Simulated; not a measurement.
# Al2Se3 (alpha (ferroelectric) quintuple layer): converging the G0W0 gap

Aim: see how the G0W0 gap of Al2Se3 (alpha (ferroelectric) quintuple layer) on PBE moves with empty bands and screening cutoff, and what each rung costs.

Main program and level: unnamed code; G0W0 on PBE, plane waves, PAW; PAW set soft_1.

### Step 1. Starting point

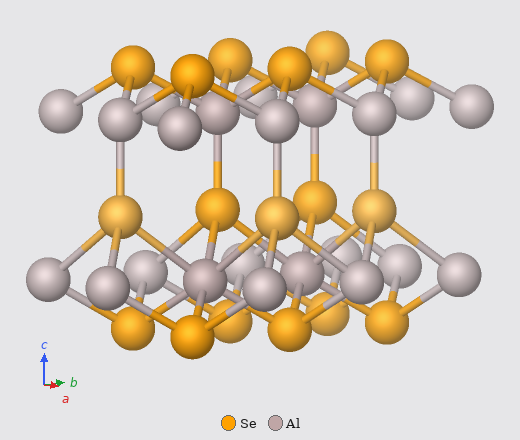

Start, viewed from the side, with the c axis up; selenium orange, aluminium light grey. 1×2×1 cells are drawn. Some periodic images of atoms are drawn too.

The cell holds 5 atoms: 3 Se and 2 Al. Its edges and angles: a = 3.790 Å, b = 3.790 Å, c = 35.700 Å, α = 90.0°, β = 90.0°, γ = 120.0°. Vacuum lies along c.

The structure was relaxed with PBE. The runs that relaxed it are not among those shown. The Coulomb interaction is cut off across the vacuum.

### Step 2. 86 empty bands, screening to 19.5 eV

G0W0 replaces the xc potential by the self-energy, built once from these orbitals. Only a window of levels is corrected, while the sums run over the empty bands that the input names. This step takes PAW set soft_1 files.

File input.yaml:

```yaml
crystal:
  lattice:
    - [3.7897032775, 0.0, 0.0]
    - [-1.8948516388, 3.2819793111, 0.0]
    - [0.0, 0.0, 35.7]
  atoms:
    - { symbol: Se, position: [0.0, 0.0, 0.587686756] }
    - { symbol: Al, position: [0.3333333333, 0.6666666667, 0.5559933346] }
    - { symbol: Se, position: [0.3333333333, 0.6666666667, 0.490792555] }
    - { symbol: Al, position: [0.6666666667, 0.3333333333, 0.4464901811] }
    - { symbol: Se, position: [0.0, 0.0, 0.412313244] }
  periodic: [true, true, false]
kpoints:
  mp_grid: { grid: [6, 6, 1] }
hamiltonian:
  xc: pbe
  pseudopotentials: { kind: paw, paw: { folder: soft_1 } }
scf:
  occupations: { method: fixed }
gw:
  n_empty_bands: 86
  ecut_chi: 19.5
  qp_bands: [v2, c2]
  qp_kpoints: band_edges
  screening: { model: contour_deformation }
```

The run is started by

```
$ dft run input.yaml --threads 4 --pin off --max-ram 17510MiB --backend cpu --events-out ev --progress --plain --runs-dir out
```

Numbers of over 12 decimals in the logs are rounded to 6 here.

The program printed:

```text
Engine: dft, aarch64-unknown-linux-gnu
Pseudopotentials: kind: paw
Pseudopotential: Se, paw, valence charge 16, recommended cutoff 420 eV (normal), soft_1/Se.paw
Pseudopotential: Al, paw, valence charge 3, recommended cutoff 420 eV (normal), soft_1/Al.paw
Functional definition: PBE
  parameter kappa = 0.804
  parameter beta = 0.066725
  exchange = pbe_x(kappa = kappa, mu = beta*pi^2/3)
  correlation = pbe_c(beta = beta)
Crystal: 5 atoms, lattice volume = 444.027 Å³
Basis set: ecut = 420 eV, 8687 PW (Γ)
Bands: 33, of which v1, the nominal top of the filled ones, is band 27 counted from 1 (26 counted from 0)
Symmetry: 6 space group operations
Space group: P3m1 (ITA 156), of the structure as read, at distance tolerance 7.6e-5 Å
k-points: 7 of 36 (time reversal used)
Non-local potential: Se, projectors of the file, l = 0: 2, l = 1: 2, l = 2: 3, l = 3: 1
Non-local potential: Al, projectors of the file, l = 0: 2, l = 1: 2, l = 2: 1
PAW form: soft (Blöchl's): semilocal exchange-correlation on the pseudo side does not see the compensation charge
PAW one-centre angular grid: Se, 590 points (default); XC on 64 Gauss nodes
PAW one-centre angular grid: Al, 110 points (default); XC on 64 Gauss nodes
Initial density: superposition of atomic densities (neutral atoms: chi_scale 0, normalization atom)
Initial wavefunctions: pseudopotential atomic-orbital guess
Functional: x = pbe(κ = 0.804, μ = 0.219515), c = pbe(β = 0.066725)
SCF iter   1: F=—  HF=-17486.974191 eV  |F-HF|=—  |Δ(HF+E_count)|=         —  Δρ=1.73e-2  dr2=2.75e0  ethr=3.10e-3  ⟨swp⟩=7.1  Hψ=964  notcnv=0  defer=26
preconditioner: auto → Resta (q_TF=auto, 1.920 Å⁻¹)  ε∞=1.7  [insulator: Δε(μ)=2.515 eV  Ē_g=10.030 eV  n_scr=26 (ndim 8)  ℏωp=8.6 eV  f_vac=0.715  ε∞_Penn≈1.7  vacuum switching on, ρ_ref=7.3e-3 e/Å³]
SCF iter   2: F=—  HF=-17486.704326 eV  |F-HF|=—  |Δ(HF+E_count)|=   2.70e-1  Δρ=9.64e-3  dr2=3.64e0  ethr=3.10e-3  ⟨swp⟩=5.0  Hψ=505  notcnv=0  defer=26
SCF iter   3: F=—  HF=-17486.572616 eV  |F-HF|=—  |Δ(HF+E_count)|=   1.32e-1  Δρ=7.29e-3  dr2=1.55e0  ethr=3.10e-3  ⟨swp⟩=4.6  Hψ=424  notcnv=0  defer=28
SCF iter   4: F=—  HF=-17486.426885 eV  |F-HF|=—  |Δ(HF+E_count)|=   1.46e-1  Δρ=4.02e-3  dr2=3.93e-1  ethr=2.86e-3  ⟨swp⟩=2.9  Hψ=340  notcnv=0  defer=28
SCF iter   5: F=—  HF=-17486.376943 eV  |F-HF|=—  |Δ(HF+E_count)|=   4.99e-2  Δρ=9.38e-4  dr2=1.06e-2  ethr=7.28e-4  ⟨swp⟩=3.6  Hψ=336  notcnv=0  defer=28
SCF iter   6: F=—  HF=-17486.375402 eV  |F-HF|=—  |Δ(HF+E_count)|=   1.54e-3  Δρ=2.29e-4  dr2=6.96e-4  ethr=1.95e-5  ⟨swp⟩=3.9  Hψ=400  notcnv=0  defer=28
SCF iter   7: F=—  HF=-17486.375390 eV  |F-HF|=—  |Δ(HF+E_count)|=   1.25e-5  Δρ=1.01e-4  dr2=3.13e-5  ethr=1.29e-6  ⟨swp⟩=3.0  Hψ=349  notcnv=0  defer=28
SCF iter   8: F=—  HF=-17486.375419 eV  |F-HF|=—  |Δ(HF+E_count)|=   2.93e-5  Δρ=3.41e-5  dr2=4.98e-6  ethr=5.80e-8  ⟨swp⟩=3.3  Hψ=366  notcnv=0  defer=28
SCF iter   9: F=—  HF=-17486.375425 eV  |F-HF|=—  |Δ(HF+E_count)|=   5.96e-6  Δρ=7.14e-6  dr2=7.71e-7  ethr=9.22e-9  ⟨swp⟩=3.0  Hψ=334  notcnv=0  defer=28
SCF iter  10: F=-17486.375425 eV  HF=-17486.375425 eV  |F-HF|=3.41e-8  |Δ(HF+E_count)|=   1.91e-7  Δρ=2.72e-6  dr2=9.09e-8  ethr=1.85e-10  ⟨swp⟩=17.7  Hψ=1479  notcnv=0
SCF 1 converged in 10 iterations: F = -17486.375425 eV  dr2 = 9.09e-8
  greatest PAW one-centre occupation: 1.000 electrons in one spin orbital (limit 2), on the Se atom at site 2 (counted from 0), in its partial waves of l = 2
NSCF: frozen V_eff on 7 k-points
G₀W₀ screening: q 1/7
[... further progress lines ...]
SCF converged after 10 iterations
Free energy (F): -17486.375425 eV
Harris-Foulkes:  -17486.375425 eV  (|F-HF|=3.41e-8)
Internal energy: -17486.375425 eV  (E = F + TS)
E sigma→0 (E₀):  -17486.375425 eV
Fermi energy:    -5.627485 eV
--- Per-component energies (eV) ---
  E_band       = -1836.322857
  E_kinetic    = 378.812542
  E_local      = -135910.963463  (includes V_loc(G=0)·N_el)
  E_nonlocal   = -1044.907258
  E_hartree    = 67820.948493
  E_xc         = -331.379864
  E_vxc        = -330.389811  (∫ρ·V_xc dr)
  E_paw        = -7328.414951  (= ΣΔE_a)
  E_vpaw       = -570.781631  (= ΣTr[D̂ρ^β])
  E_aug_tail   = -0.001101  (compensation charges beyond the density's cutoff)
  E_ewald      = 58929.530177
  E_smearing   = -0.000000  (= −TS)
  E_closure    = 0.000000  (closes the sum)
  Σ components = -17486.375425   (vs F -17486.375425, Δ=0.00e0)
--- Band table (eV; the first three rows and the last of 7) ---
  k-point 0: bands = [... 23 lower, -6.0447, -6.0447, -5.6886, -5.6886, -3.8822, -2.5870 (-2.5870°), -1.6453 (-1.6454°), -1.2839, ... 2 higher]
  k-point 1: bands = [... 23 lower, -6.7947, -6.6181, -6.3265, -5.6275, -2.9628, -2.1681 (-2.1680°), -1.6863 (-1.6863°), -0.8589 (-0.8635°), ... 2 higher]
  k-point 2: bands = [... 23 lower, -7.6649, -7.2766, -6.3983, -5.8707, -3.5986, -2.9512, -2.2712, -0.8838 (-0.8838°), ... 2 higher]
  k-point 6: bands = [... 23 lower, -8.2790, -8.1306, -7.5077, -5.9436, -3.3622, -2.3642, -0.8649, -0.7359, ... 2 higher]
  ° read free of the cell's end (the report's vacuum.weakly_bound_levels)
--- G₀W₀: contour deformation, 6 samples at zero and on the imaginary axis and 2 off it, 36 q-points, 86 empty bands' worth ---
  eigenvalues of the whole cell's RPA ε∞ on this k-mesh (on a slab, of 1 + 4πα/V) = 1.2177, 2.6564, 2.6564; static W/v taken at q = 0 is 0.543685
  gw.qp_kpoints: band_edges: 6 of 7 stored k-points solved, in 1 pass; an edge of the gap read off the rows below is read off those points alone
    valence top: of the k-points left out ik 4 came nearest to being solved in a further pass, in band 27 (counted from 1, as in the quasiparticle table): it holds the edge there only if its correction is more favourable than any solved in that band by at least 0.532 eV; those differ by 0.148 eV
    conduction bottom: of the k-points left out ik 4 came nearest to being solved in a further pass, in band 28 (counted from 1, as in the quasiparticle table): it holds the edge there only if its correction is more favourable than any solved in that band by at least 1.387 eV; those differ by 0.294 eV
    ik  band        ε_KS         Σx   Σc(E_QP)       V_xc       Z   E_QP_lin       E_QP  E_QP is
     0    26     -5.6886   -17.4366     2.3045   -15.0040  0.7740    -5.8170    -5.8167  root
     0    27     -5.6886   -17.4366     2.3045   -15.0040  0.7740    -5.8170    -5.8167  root
     0    28     -3.8822    -8.7410    -2.8079   -12.7205  0.8001    -2.6833    -2.7106  root
     0    29     -2.5870    -8.3026    -2.9759   -12.4465  0.7976    -1.3896    -1.4190  root
     1    26     -6.3265   -16.5831     2.4333   -13.8571  0.7608    -6.6213    -6.6192  root
     1    27     -5.6275   -17.4410     2.2746   -15.0487  0.7766    -5.7455    -5.7451  root
     1    28     -2.9628    -8.2864    -3.0072   -12.5141  0.7922    -1.7066    -1.7422  root
     1    29     -2.1681    -7.7002    -3.1075   -11.9719  0.7869    -0.9692    -1.0038  root
     2    26     -6.3983   -16.5235     2.4567   -13.7695  0.7537    -6.6979    -6.6956  root
     2    27     -5.8707   -17.2421     2.3238   -14.7575  0.7735    -6.0319    -6.0314  root
     2    28     -3.5986    -6.9240    -2.9966   -10.9435  0.7939    -2.5546    -2.5757  root
     2    29     -2.9512    -7.5743    -2.9820   -11.6680  0.7922    -1.8130    -1.8395  root
     3    26     -6.3915   -16.4168     2.4506   -13.6648  0.7516    -6.6953    -6.6929  root
     3    27     -6.0165   -17.1571     2.3605   -14.6132  0.7714    -6.2007    -6.2000  root
     3    28     -3.9251    -7.0072    -2.8901   -10.8747  0.7950    -2.9297    -2.9477  root
     3    29     -3.4346    -7.5812    -2.8653   -11.5281  0.7955    -2.3300    -2.3529  root
     5    26     -6.8941   -16.6538     2.4592   -13.9186  0.7553    -7.1722    -7.1701  root
     5    27     -6.0725   -16.6389     2.3962   -13.9767  0.7616    -6.3402    -6.3386  root
     5    28     -3.1726    -7.2309    -2.9006   -11.1222  0.7898    -2.1619    -2.1820  root
     5    29     -2.5662    -8.5094    -2.9977   -12.7614  0.7876    -1.2719    -1.3118  root
     6    26     -7.5077   -16.7192     2.5706   -13.8469  0.7450    -7.8122    -7.8093  root
     6    27     -5.9436   -16.8305     2.4226   -14.1532  0.7620    -6.1999    -6.1984  root
     6    28     -3.3622    -6.5218    -2.9696   -10.4176  0.7913    -2.4192    -2.4361  root
     6    29     -2.3642    -8.1669    -3.1052   -12.5262  0.7863    -1.0688    -1.1101  root
```

It took 38 s on 4 threads of Arm Neoverse V1, shared host; peak memory 1.2 GiB.

In the SCF lines HF is the Harris–Foulkes energy and dr2 the Hartree energy of the density residual, in eV; the loop may stop once dr2 is under the threshold and the program's other checks hold. Hψ counts applications of the Hamiltonian.

Numbers from this step:

```
bands summed                                 : 113
plane waves in the screening matrix          : 103
q-points in the mesh                         : 36
G0W0 gap on the mesh                         : 2.797 eV
k of the valence top                         : 0, 0.1667, 0
k of the conduction bottom                   : 0, -0.5, 0
starting gap on the mesh                     : 1.702 eV
Z at the valence top                         : 0.7766
Z at the conduction bottom                   : 0.7950
least direct G0W0 gap on the computed points : 3.106 eV
```

The gap on the mesh goes from 1.70 eV to 2.80 eV, a correction of +1.10 eV. Between the two edge states, bare exchange in place of the xc potential would open the gap by 6.26 eV, and correlation takes back 5.16 eV.

### Step 3. 245 empty bands, screening to 39 eV

Bands and screening cutoff are moved together, since each hides the error of the other.

input.yaml, as its differences from that of step 2:

```diff
@@ -20,4 +20,4 @@
 gw:
-  n_empty_bands: 86
-  ecut_chi: 19.5
+  n_empty_bands: 245
+  ecut_chi: 39.0
   qp_bands: [v2, c2]
```

The program printed:

```text
[...]
Crystal: 5 atoms, lattice volume = 444.027 Å³
Basis set: ecut = 420 eV, 8687 PW (Γ)
Bands: 33, of which v1, the nominal top of the filled ones, is band 27 counted from 1 (26 counted from 0)
Symmetry: 6 space group operations
[...]
k-points: 7 of 36 (time reversal used)
[...]
SCF iter   1: F=—  HF=-17486.974191 eV  |F-HF|=—  |Δ(HF+E_count)|=         —  Δρ=1.73e-2  dr2=2.75e0  ethr=3.10e-3  ⟨swp⟩=7.1  Hψ=964  notcnv=0  defer=26
[...]
SCF iter  10: F=-17486.375425 eV  HF=-17486.375425 eV  |F-HF|=3.41e-8  |Δ(HF+E_count)|=   1.91e-7  Δρ=2.72e-6  dr2=9.09e-8  ethr=1.85e-10  ⟨swp⟩=17.7  Hψ=1479  notcnv=0
SCF 1 converged in 10 iterations: F = -17486.375425 eV  dr2 = 9.09e-8
[...]
NSCF: frozen V_eff on 7 k-points
G₀W₀ screening: q 1/7
[... further progress lines ...]
SCF converged after 10 iterations
Free energy (F): -17486.375425 eV
[...]
Internal energy: -17486.375425 eV  (E = F + TS)
E sigma→0 (E₀):  -17486.375425 eV
Fermi energy:    -5.627485 eV
[...]
--- Band table (eV; the first three rows and the last of 7) ---
  k-point 0: bands = [... 23 lower, -6.0447, -6.0447, -5.6886, -5.6886, -3.8822, -2.5870 (-2.5870°), -1.6453 (-1.6454°), -1.2839, ... 2 higher]
  k-point 1: bands = [... 23 lower, -6.7947, -6.6181, -6.3265, -5.6275, -2.9628, -2.1681 (-2.1680°), -1.6863 (-1.6863°), -0.8589 (-0.8635°), ... 2 higher]
  k-point 2: bands = [... 23 lower, -7.6649, -7.2766, -6.3983, -5.8707, -3.5986, -2.9512, -2.2712, -0.8838 (-0.8838°), ... 2 higher]
  k-point 6: bands = [... 23 lower, -8.2790, -8.1306, -7.5077, -5.9436, -3.3622, -2.3642, -0.8649, -0.7359, ... 2 higher]
  ° read free of the cell's end (the report's vacuum.weakly_bound_levels)
[...]
bands read: the sum over 272 bands ends inside a degenerate multiplet in 1 slot, whose members it reads at an even weight; the widest, k=0: bands 272 to 273 (counted from 1) at 1/2 each
[...]
0    26     -5.6886   -17.4366     2.0330   -15.0040  0.7629    -6.0913    -6.0882  root
     0    27     -5.6886   -17.4366     2.0330   -15.0040  0.7629    -6.0913    -6.0882  root
     0    28     -3.8822    -8.7410    -3.0878   -12.7205  0.7904    -2.9763    -2.9906  root
     0    29     -2.5870    -8.3026    -3.2791   -12.4465  0.7874    -1.7077    -1.7222  root
     1    26     -6.3265   -16.5831     2.2037   -13.8571  0.7511    -6.8557    -6.8488  root
     1    27     -5.6275   -17.4410     2.0029   -15.0487  0.7654    -6.0197    -6.0169  root
     1    28     -2.9628    -8.2864    -3.3093   -12.5141  0.7820    -2.0261    -2.0443  root
     1    29     -2.1681    -7.7002    -3.4212   -11.9719  0.7758    -1.3006    -1.3175  root
[...]
6    26     -7.5077   -16.7192     2.3507   -13.8469  0.7371    -8.0376    -8.0292  root
     6    27     -5.9436   -16.8305     2.1800   -14.1532  0.7517    -6.4469    -6.4409  root
     6    28     -3.3622    -6.5218    -3.2364   -10.4176  0.7820    -2.6949    -2.7029  root
     6    29     -2.3642    -8.1669    -3.4123   -12.5262  0.7749    -1.3958    -1.4172  root
```

Elapsed: 2 min, on 4 threads; peak memory 2.7 GiB.

Numbers from this step:

| Property | Result |
| --- | --- |
| bands summed | 272 |
| plane waves in the screening matrix | 211 |
| q-points in the mesh | 36 |
| G0W0 gap on the mesh | 2.800 eV |
| k of the valence top | 0, 0.1667, 0 |
| k of the conduction bottom | 0, -0.5, 0 |
| starting gap on the mesh | 1.702 eV |
| Z at the valence top | 0.7654 |
| Z at the conduction bottom | 0.7861 |
| least direct G0W0 gap on the computed points | 3.098 eV |

Against the run with 6×6×1 mesh, 86 empty bands, screening to 19.5 eV, PAW set soft_1 files, the gap moves by +0.003 eV.

### Step 4. 528 empty bands, screening to 65 eV

input.yaml, as its differences from that of step 3:

```diff
@@ -19,5 +19,6 @@
   occupations: { method: fixed }
+  convergence: { dr2_threshold: 1.0e-10 }
 gw:
-  n_empty_bands: 245
-  ecut_chi: 39.0
+  n_empty_bands: 528
+  ecut_chi: 65.0
   qp_bands: [v2, c2]
```

The program printed:

```text
[...]
Crystal: 5 atoms, lattice volume = 444.027 Å³
Basis set: ecut = 420 eV, 8687 PW (Γ)
Bands: 33, of which v1, the nominal top of the filled ones, is band 27 counted from 1 (26 counted from 0)
Symmetry: 6 space group operations
[...]
k-points: 7 of 36 (time reversal used)
[...]
1    29     -2.1682    -7.7001    -3.5891   -11.9718  0.7733    -1.4755    -1.4857  root
[...]
6    26     -7.5078   -16.7191     2.1404   -13.8469  0.7339    -8.2567    -8.2395  root
     6    27     -5.9436   -16.8305     1.9481   -14.1531  0.7471    -6.6864    -6.6728  root
     6    28     -3.3623    -6.5218    -3.3734   -10.4175  0.7806    -2.8353    -2.8400  root
     6    29     -2.3643    -8.1669    -3.5898   -12.5262  0.7720    -1.5817    -1.5949  root
[key lines of the parts left out:]
SCF converged after 13 iterations
Free energy (F): -17486.375425 eV
Fermi energy:    -5.627555 eV
```

Wall time 9.8 min (4 threads); peak memory 6.3 GiB; 38 min of CPU time.

Numbers from this step:

```yaml
bands_summed: 555
plane_waves_in_the_screening_matrix: 557
g0w0_gap_on_the_mesh: 2.928 eV
k_of_the_valence_top: 0, 0.1667, 0
k_of_the_conduction_bottom: 0, -0.5, 0
starting_gap_on_the_mesh: 1.702 eV
least_direct_g0w0_gap_on_the_computed_points: 3.226 eV
```

Against the run with 6×6×1 mesh, 245 empty bands, screening to 39 eV, PAW set soft_1 files, the gap moves by +0.13 eV.

(Continued in part 2 of 2.)

[Paths, hosts, dates, memory and timing lines, banners, echoed tables and standing remarks are left out of the program output.]

[Logs are printed without paths, hosts, clocks, repeated set-up lines and the standing remarks that a program may print on its own settings, such as how far it seeks lower states.]

[Runs of the session that timed out or met a known fault of the program may be left out.]

[Cells called generated may have been cut or substituted from an entry of the Crystallography Open Database or the Materials Project.]

[Hosts, paths, dates, database ids (printed as entryN), source tags and the programs' standing remarks are cut or masked in the printed files.]
